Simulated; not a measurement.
# BHCl$_{2}$: molecular dynamics (part 1 of 3)

- system: BHCl$_{2}$
- method: RKS r2SCANh-D4/6-31G*

It belongs to a series of runs on one base structure; here: dynamics from the highest image of the converged band. Figures and captions count atoms from 1; the log counts them from 0 in places.

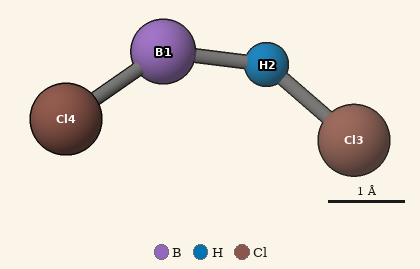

The input geometry (ball-and-stick view, seen at a tilt; atoms are numbered from 1 in the order of the input). Bond lengths as drawn: B–Cl 1.68 Å, B–H 1.41 Å and Cl–H 1.53 Å.

**Input**
```yaml
crystal:
  periodic: [false, false, false]
  atoms:
    - { symbol: B, position_ang: [-0.579373, 0.0, 0.402401] }
    - { symbol: H, position_ang: [0.769212, 0.0, 0.82832] }
    - { symbol: Cl, position_ang: [2.225648, 0.0, 0.350778] }
    - { symbol: Cl, position_ang: [-1.459488, 0.0, -1.029497] }
basis:
  gaussian: { orbitals: "6-31G*" }
hamiltonian:
  xc: r2scanh
  dispersion: d4
md:
  timestep: 0.5
  n_steps: 200
  ensemble: nve
  temperature: 100.0
  initial_velocities: maxwell_boltzmann
  seed: 8089
```

Run on 1 thread of Intel Xeon (Granite Rapids), 32 GiB of memory available, shared host.

Command:
```bash
dft run input.yaml --threads 1 --pin off --max-ram 2048MiB --backend cpu --events-out ev --progress --plain --runs-dir out
```

**What the program printed**
```
Engine: dft, x86_64-unknown-linux-gnu
Functional definition: r2SCANh
  parameter a = 0.1
  parameter k0 = 0.174
  parameter k1 = 0.065
  parameter a1 = 4.9479
  exchange = (1 - a)*r2scan_x(k0 = k0, k1 = k1, a1 = a1) + a*exact_x
  correlation = r2scan_c
571 factors; integrals over basis functions are off by at most 7.1e-4 eV
mean field evaluation 1: about -25731.4261 eV, gradient 1.8e1 eV
mean field evaluation 2: about -25704.0139 eV, gradient 9.4e1 eV
mean field evaluation 4: about -25732.7138 eV, gradient 2.6e0 eV
mean field evaluation 8: about -25732.7384 eV, gradient 2.9e-2 eV
mean field evaluation 16: about -25732.7384 eV, gradient 8.3e-5 eV
mean field -25732.73836598 eV, -945.6606926731 hartree, gradient 8.3e-5 eV, S^2 0.000000; 0 other end points of the search recorded, 0 dependent functions left out
the calculation of the forces begins
reference -25732.73837195 eV, -945.6606928927 hartree; 20, 20 occupied and 35, 35 virtual orbitals, 571 factors
md step     0: t =     0.00 fs  T =   100.0 K  F+E_penalty+E_count = -25732.75781111 eV  E_kin = 0.025852 eV  conserved = -25732.73195911 eV  (26 SCF iters)
these checks for a lower state are left out or cut short: starts, cluster_reference, orbital_swaps, neighbouring_geometries, increment
571 factors; integrals over basis functions are off by at most 7.0e-4 eV
mean field -25732.73813249 eV, -945.6606840926 hartree, gradient 1.5e-5 eV, S^2 0.000000; 0 other end points of the search recorded, 0 dependent functions left out
the calculation of the forces begins
reference -25732.73813847 eV, -945.6606843123 hartree; 20, 20 occupied and 35, 35 virtual orbitals, 571 factors
md step     1: t =     0.50 fs  T =    98.9 K  F+E_penalty+E_count = -25732.75751716 eV  E_kin = 0.025559 eV  conserved = -25732.73195802 eV  (23 SCF iters)
[... from here on the SCF iterations and repeated set-up lines of each step are left out, up to the last step ...]
md step     2: t =     1.00 fs  T =    97.0 K  F+E_penalty+E_count = -25732.75703807 eV  E_kin = 0.025081 eV  conserved = -25732.73195695 eV  (23 SCF iters)
md step     3: t =     1.50 fs  T =    94.5 K  F+E_penalty+E_count = -25732.75638800 eV  E_kin = 0.024432 eV  conserved = -25732.73195586 eV  (23 SCF iters)
md step     4: t =     2.00 fs  T =    91.4 K  F+E_penalty+E_count = -25732.75558289 eV  E_kin = 0.023628 eV  conserved = -25732.73195468 eV  (23 SCF iters)
md step     5: t =     2.50 fs  T =    87.8 K  F+E_penalty+E_count = -25732.75464053 eV  E_kin = 0.022687 eV  conserved = -25732.73195341 eV  (23 SCF iters)
md step     6: t =     3.00 fs  T =    83.7 K  F+E_penalty+E_count = -25732.75358026 eV  E_kin = 0.021628 eV  conserved = -25732.73195206 eV  (23 SCF iters)
md step     7: t =     3.50 fs  T =    79.2 K  F+E_penalty+E_count = -25732.75242285 eV  E_kin = 0.020472 eV  conserved = -25732.73195065 eV  (23 SCF iters)
md step     8: t =     4.00 fs  T =    74.4 K  F+E_penalty+E_count = -25732.75119015 eV  E_kin = 0.019241 eV  conserved = -25732.73194920 eV  (23 SCF iters)
md step     9: t =     4.50 fs  T =    69.5 K  F+E_penalty+E_count = -25732.74990476 eV  E_kin = 0.017957 eV  conserved = -25732.73194774 eV  (23 SCF iters)
md step    10: t =     5.00 fs  T =    64.4 K  F+E_penalty+E_count = -25732.74858953 eV  E_kin = 0.016643 eV  conserved = -25732.73194630 eV  (23 SCF iters)
md step    11: t =     5.50 fs  T =    59.3 K  F+E_penalty+E_count = -25732.74726702 eV  E_kin = 0.015322 eV  conserved = -25732.73194491 eV  (23 SCF iters)
md step    12: t =     6.00 fs  T =    54.2 K  F+E_penalty+E_count = -25732.74595886 eV  E_kin = 0.014015 eV  conserved = -25732.73194363 eV  (23 SCF iters)
md step    13: t =     6.50 fs  T =    49.3 K  F+E_penalty+E_count = -25732.74468525 eV  E_kin = 0.012743 eV  conserved = -25732.73194258 eV  (23 SCF iters)
md step    14: t =     7.00 fs  T =    44.6 K  F+E_penalty+E_count = -25732.74346400 eV  E_kin = 0.011522 eV  conserved = -25732.73194160 eV  (24 SCF iters)
md step    15: t =     7.50 fs  T =    40.1 K  F+E_penalty+E_count = -25732.74231061 eV  E_kin = 0.010370 eV  conserved = -25732.73194080 eV  (24 SCF iters)
md step    16: t =     8.00 fs  T =    36.0 K  F+E_penalty+E_count = -25732.74123758 eV  E_kin = 0.009297 eV  conserved = -25732.73194020 eV  (23 SCF iters)
md step    17: t =     8.50 fs  T =    32.2 K  F+E_penalty+E_count = -25732.74025438 eV  E_kin = 0.008315 eV  conserved = -25732.73193978 eV  (23 SCF iters)
md step    18: t =     9.00 fs  T =    28.7 K  F+E_penalty+E_count = -25732.73936750 eV  E_kin = 0.007428 eV  conserved = -25732.73193954 eV  (23 SCF iters)
md step    19: t =     9.50 fs  T =    25.7 K  F+E_penalty+E_count = -25732.73858063 eV  E_kin = 0.006641 eV  conserved = -25732.73193938 eV  (19 SCF iters)
md step    20: t =    10.00 fs  T =    23.0 K  F+E_penalty+E_count = -25732.73789541 eV  E_kin = 0.005956 eV  conserved = -25732.73193940 eV  (19 SCF iters)
md step    21: t =    10.50 fs  T =    20.8 K  F+E_penalty+E_count = -25732.73731158 eV  E_kin = 0.005372 eV  conserved = -25732.73193948 eV  (19 SCF iters)
md step    22: t =    11.00 fs  T =    18.9 K  F+E_penalty+E_count = -25732.73682775 eV  E_kin = 0.004888 eV  conserved = -25732.73193948 eV  (19 SCF iters)
md step    23: t =    11.50 fs  T =    17.4 K  F+E_penalty+E_count = -25732.73644248 eV  E_kin = 0.004503 eV  conserved = -25732.73193957 eV  (26 SCF iters)
md step    24: t =    12.00 fs  T =    16.3 K  F+E_penalty+E_count = -25732.73615419 eV  E_kin = 0.004215 eV  conserved = -25732.73193965 eV  (20 SCF iters)
md step    25: t =    12.50 fs  T =    15.6 K  F+E_penalty+E_count = -25732.73596204 eV  E_kin = 0.004022 eV  conserved = -25732.73193963 eV  (23 SCF iters)
md step    26: t =    13.00 fs  T =    15.2 K  F+E_penalty+E_count = -25732.73586627 eV  E_kin = 0.003927 eV  conserved = -25732.73193952 eV  (23 SCF iters)
md step    27: t =    13.50 fs  T =    15.2 K  F+E_penalty+E_count = -25732.73586830 eV  E_kin = 0.003929 eV  conserved = -25732.73193933 eV  (23 SCF iters)
md step    28: t =    14.00 fs  T =    15.6 K  F+E_penalty+E_count = -25732.73597079 eV  E_kin = 0.004032 eV  conserved = -25732.73193907 eV  (24 SCF iters)
md step    29: t =    14.50 fs  T =    16.4 K  F+E_penalty+E_count = -25732.73617742 eV  E_kin = 0.004239 eV  conserved = -25732.73193876 eV  (24 SCF iters)
md step    30: t =    15.00 fs  T =    17.6 K  F+E_penalty+E_count = -25732.73649268 eV  E_kin = 0.004554 eV  conserved = -25732.73193843 eV  (24 SCF iters)
md step    31: t =    15.50 fs  T =    19.3 K  F+E_penalty+E_count = -25732.73692146 eV  E_kin = 0.004983 eV  conserved = -25732.73193809 eV  (23 SCF iters)
md step    32: t =    16.00 fs  T =    21.4 K  F+E_penalty+E_count = -25732.73746856 eV  E_kin = 0.005531 eV  conserved = -25732.73193779 eV  (23 SCF iters)
md step    33: t =    16.50 fs  T =    24.0 K  F+E_penalty+E_count = -25732.73813827 eV  E_kin = 0.006201 eV  conserved = -25732.73193756 eV  (23 SCF iters)
md step    34: t =    17.00 fs  T =    27.1 K  F+E_penalty+E_count = -25732.73893385 eV  E_kin = 0.006996 eV  conserved = -25732.73193743 eV  (23 SCF iters)
md step    35: t =    17.50 fs  T =    30.6 K  F+E_penalty+E_count = -25732.73985707 eV  E_kin = 0.007920 eV  conserved = -25732.73193742 eV  (23 SCF iters)
md step    36: t =    18.00 fs  T =    34.7 K  F+E_penalty+E_count = -25732.74090780 eV  E_kin = 0.008970 eV  conserved = -25732.73193758 eV  (23 SCF iters)
md step    37: t =    18.50 fs  T =    39.2 K  F+E_penalty+E_count = -25732.74208358 eV  E_kin = 0.010146 eV  conserved = -25732.73193792 eV  (23 SCF iters)
md step    38: t =    19.00 fs  T =    44.3 K  F+E_penalty+E_count = -25732.74337927 eV  E_kin = 0.011441 eV  conserved = -25732.73193847 eV  (23 SCF iters)
md step    39: t =    19.50 fs  T =    49.7 K  F+E_penalty+E_count = -25732.74478667 eV  E_kin = 0.012847 eV  conserved = -25732.73193926 eV  (23 SCF iters)
md step    40: t =    20.00 fs  T =    55.5 K  F+E_penalty+E_count = -25732.74629433 eV  E_kin = 0.014354 eV  conserved = -25732.73194053 eV  (23 SCF iters)
md step    41: t =    20.50 fs  T =    61.7 K  F+E_penalty+E_count = -25732.74788636 eV  E_kin = 0.015944 eV  conserved = -25732.73194191 eV  (23 SCF iters)
md step    42: t =    21.00 fs  T =    68.1 K  F+E_penalty+E_count = -25732.74954310 eV  E_kin = 0.017599 eV  conserved = -25732.73194365 eV  (23 SCF iters)
md step    43: t =    21.50 fs  T =    74.6 K  F+E_penalty+E_count = -25732.75123984 eV  E_kin = 0.019294 eV  conserved = -25732.73194585 eV  (24 SCF iters)
md step    44: t =    22.00 fs  T =    81.2 K  F+E_penalty+E_count = -25732.75294641 eV  E_kin = 0.020998 eV  conserved = -25732.73194869 eV  (24 SCF iters)
md step    45: t =    22.50 fs  T =    87.7 K  F+E_penalty+E_count = -25732.75462594 eV  E_kin = 0.022674 eV  conserved = -25732.73195185 eV  (24 SCF iters)
md step    46: t =    23.00 fs  T =    93.9 K  F+E_penalty+E_count = -25732.75623517 eV  E_kin = 0.024280 eV  conserved = -25732.73195558 eV  (24 SCF iters)
md step    47: t =    23.50 fs  T =    99.7 K  F+E_penalty+E_count = -25732.75772328 eV  E_kin = 0.025763 eV  conserved = -25732.73195999 eV  (24 SCF iters)
md step    48: t =    24.00 fs  T =   104.7 K  F+E_penalty+E_count = -25732.75903160 eV  E_kin = 0.027067 eV  conserved = -25732.73196494 eV  (24 SCF iters)
md step    49: t =    24.50 fs  T =   108.8 K  F+E_penalty+E_count = -25732.76009437 eV  E_kin = 0.028124 eV  conserved = -25732.73197036 eV  (24 SCF iters)
md step    50: t =    25.00 fs  T =   111.7 K  F+E_penalty+E_count = -25732.76084028 eV  E_kin = 0.028864 eV  conserved = -25732.73197647 eV  (29 SCF iters)
md step    51: t =    25.50 fs  T =   113.0 K  F+E_penalty+E_count = -25732.76119374 eV  E_kin = 0.029211 eV  conserved = -25732.73198245 eV  (29 SCF iters)
md step    52: t =    26.00 fs  T =   112.5 K  F+E_penalty+E_count = -25732.76108111 eV  E_kin = 0.029093 eV  conserved = -25732.73198814 eV  (29 SCF iters)
md step    53: t =    26.50 fs  T =   110.0 K  F+E_penalty+E_count = -25732.76043620 eV  E_kin = 0.028443 eV  conserved = -25732.73199298 eV  (28 SCF iters)
md step    54: t =    27.00 fs  T =   105.3 K  F+E_penalty+E_count = -25732.75920941 eV  E_kin = 0.027213 eV  conserved = -25732.73199610 eV  (28 SCF iters)
md step    55: t =    27.50 fs  T =    98.2 K  F+E_penalty+E_count = -25732.75737920 eV  E_kin = 0.025382 eV  conserved = -25732.73199671 eV  (28 SCF iters)
md step    56: t =    28.00 fs  T =    88.9 K  F+E_penalty+E_count = -25732.75496435 eV  E_kin = 0.022970 eV  conserved = -25732.73199398 eV  (28 SCF iters)
md step    57: t =    28.50 fs  T =    77.6 K  F+E_penalty+E_count = -25732.75203582 eV  E_kin = 0.020049 eV  conserved = -25732.73198727 eV  (22 SCF iters)
md step    58: t =    29.00 fs  T =    64.8 K  F+E_penalty+E_count = -25732.74872528 eV  E_kin = 0.016749 eV  conserved = -25732.73197638 eV  (23 SCF iters)
md step    59: t =    29.50 fs  T =    51.3 K  F+E_penalty+E_count = -25732.74522682 eV  E_kin = 0.013265 eV  conserved = -25732.73196174 eV  (23 SCF iters)
md step    60: t =    30.00 fs  T =    38.1 K  F+E_penalty+E_count = -25732.74178868 eV  E_kin = 0.009844 eV  conserved = -25732.73194463 eV  (23 SCF iters)
md step    61: t =    30.50 fs  T =    26.2 K  F+E_penalty+E_count = -25732.73869275 eV  E_kin = 0.006766 eV  conserved = -25732.73192708 eV  (23 SCF iters)
md step    62: t =    31.00 fs  T =    16.7 K  F+E_penalty+E_count = -25732.73622299 eV  E_kin = 0.004311 eV  conserved = -25732.73191160 eV  (23 SCF iters)
md step    63: t =    31.50 fs  T =    10.5 K  F+E_penalty+E_count = -25732.73462682 eV  E_kin = 0.002726 eV  conserved = -25732.73190073 eV  (22 SCF iters)
md step    64: t =    32.00 fs  T =     8.4 K  F+E_penalty+E_count = -25732.73407676 eV  E_kin = 0.002180 eV  conserved = -25732.73189643 eV  (19 SCF iters)
md step    65: t =    32.50 fs  T =    10.6 K  F+E_penalty+E_count = -25732.73464083 eV  E_kin = 0.002741 eV  conserved = -25732.73189956 eV  (19 SCF iters)
md step    66: t =    33.00 fs  T =    16.9 K  F+E_penalty+E_count = -25732.73626941 eV  E_kin = 0.004360 eV  conserved = -25732.73190970 eV  (24 SCF iters)
md step    67: t =    33.50 fs  T =    26.6 K  F+E_penalty+E_count = -25732.73880190 eV  E_kin = 0.006877 eV  conserved = -25732.73192519 eV  (22 SCF iters)
md step    68: t =    34.00 fs  T =    38.9 K  F+E_penalty+E_count = -25732.74199183 eV  E_kin = 0.010048 eV  conserved = -25732.73194359 eV  (23 SCF iters)
md step    69: t =    34.50 fs  T =    52.5 K  F+E_penalty+E_count = -25732.74554399 eV  E_kin = 0.013582 eV  conserved = -25732.73196224 eV  (22 SCF iters)
md step    70: t =    35.00 fs  T =    66.4 K  F+E_penalty+E_count = -25732.74915513 eV  E_kin = 0.017176 eV  conserved = -25732.73197881 eV  (23 SCF iters)
md step    71: t =    35.50 fs  T =    79.5 K  F+E_penalty+E_count = -25732.75255005 eV  E_kin = 0.020558 eV  conserved = -25732.73199167 eV  (23 SCF iters)
md step    72: t =    36.00 fs  T =    90.9 K  F+E_penalty+E_count = -25732.75550741 eV  E_kin = 0.023507 eV  conserved = -25732.73200001 eV  (23 SCF iters)
md step    73: t =    36.50 fs  T =   100.1 K  F+E_penalty+E_count = -25732.75787318 eV  E_kin = 0.025869 eV  conserved = -25732.73200382 eV  (21 SCF iters)
md step    74: t =    37.00 fs  T =   106.6 K  F+E_penalty+E_count = -25732.75956247 eV  E_kin = 0.027559 eV  conserved = -25732.73200361 eV  (22 SCF iters)
md step    75: t =    37.50 fs  T =   110.4 K  F+E_penalty+E_count = -25732.76055289 eV  E_kin = 0.028553 eV  conserved = -25732.73200020 eV  (22 SCF iters)
md step    76: t =    38.00 fs  T =   111.7 K  F+E_penalty+E_count = -25732.76087291 eV  E_kin = 0.028878 eV  conserved = -25732.73199452 eV  (23 SCF iters)
md step    77: t =    38.50 fs  T =   110.6 K  F+E_penalty+E_count = -25732.76058833 eV  E_kin = 0.028601 eV  conserved = -25732.73198739 eV  (23 SCF iters)
md step    78: t =    39.00 fs  T =   107.6 K  F+E_penalty+E_count = -25732.75978916 eV  E_kin = 0.027810 eV  conserved = -25732.73197960 eV  (22 SCF iters)
md step    79: t =    39.50 fs  T =   102.9 K  F+E_penalty+E_count = -25732.75857827 eV  E_kin = 0.026606 eV  conserved = -25732.73197181 eV  (23 SCF iters)
md step    80: t =    40.00 fs  T =    97.1 K  F+E_penalty+E_count = -25732.75706200 eV  E_kin = 0.025098 eV  conserved = -25732.73196415 eV  (23 SCF iters)
md step    81: t =    40.50 fs  T =    90.5 K  F+E_penalty+E_count = -25732.75534454 eV  E_kin = 0.023387 eV  conserved = -25732.73195739 eV  (23 SCF iters)
md step    82: t =    41.00 fs  T =    83.4 K  F+E_penalty+E_count = -25732.75352173 eV  E_kin = 0.021570 eV  conserved = -25732.73195144 eV  (23 SCF iters)
md step    83: t =    41.50 fs  T =    76.3 K  F+E_penalty+E_count = -25732.75167909 eV  E_kin = 0.019733 eV  conserved = -25732.73194641 eV  (23 SCF iters)
md step    84: t =    42.00 fs  T =    69.4 K  F+E_penalty+E_count = -25732.74988967 eV  E_kin = 0.017947 eV  conserved = -25732.73194233 eV  (23 SCF iters)
md step    85: t =    42.50 fs  T =    63.0 K  F+E_penalty+E_count = -25732.74821310 eV  E_kin = 0.016274 eV  conserved = -25732.73193921 eV  (23 SCF iters)
md step    86: t =    43.00 fs  T =    57.1 K  F+E_penalty+E_count = -25732.74669529 eV  E_kin = 0.014758 eV  conserved = -25732.73193708 eV  (23 SCF iters)
md step    87: t =    43.50 fs  T =    52.0 K  F+E_penalty+E_count = -25732.74536825 eV  E_kin = 0.013433 eV  conserved = -25732.73193569 eV  (23 SCF iters)
md step    88: t =    44.00 fs  T =    47.6 K  F+E_penalty+E_count = -25732.74425133 eV  E_kin = 0.012316 eV  conserved = -25732.73193520 eV  (25 SCF iters)
md step    89: t =    44.50 fs  T =    44.2 K  F+E_penalty+E_count = -25732.74335135 eV  E_kin = 0.011416 eV  conserved = -25732.73193544 eV  (23 SCF iters)
md step    90: t =    45.00 fs  T =    41.5 K  F+E_penalty+E_count = -25732.74266418 eV  E_kin = 0.010728 eV  conserved = -25732.73193630 eV  (23 SCF iters)
md step    91: t =    45.50 fs  T =    39.6 K  F+E_penalty+E_count = -25732.74217615 eV  E_kin = 0.010238 eV  conserved = -25732.73193768 eV  (22 SCF iters)
```

Time and hardware: the r2SCANh-D4/6-31G* dynamics run behind this (4 atoms in its input) needed 3.9 min of wall time on one thread of Intel Xeon 6975P-C (Granite Rapids). The machine was shared, and the program was a development build.
